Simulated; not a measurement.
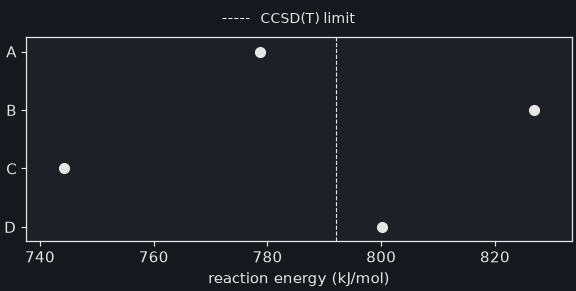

Electronic reaction energy of CH₃ClF₂Ge ([CH3][Ge]([F])([F])[Cl]) → F₂ (FF) + CH₃ClGe ([CH3][Ge][Cl]) [singlet] (SMILES in brackets) at several levels (functionals in def2-TZVPP unless a basis is named), isolated molecules at PBE0-D4 triple-zeta geometries, minima by their frequencies, no zero-point or thermal terms. The line is frozen-core CCSD(T) at the basis limit (MP2 extrapolated from triple and quadruple zeta, plus CCSD(T) less MP2 in a smaller set). PBE-QIDH and RPA hold a correlation term that converges slowly with the basis, so part of the distance to the limit is basis error. No dispersion term is added to PBE-QIDH.

The letters stand for CCSD/def2-limit, PBE-QIDH, PBE0-D4 and RPA. Which is which?

Answer. A: PBE0-D4 (778.7 kJ/mol); B: PBE-QIDH (826.9 kJ/mol); C: RPA (744.1 kJ/mol); D: CCSD/def2-limit (800.1 kJ/mol).

Known limits of this run: no scalar relativity up to krypton; outer-core shells are correlated without core-valence functions, which makes the correlated values less sure.
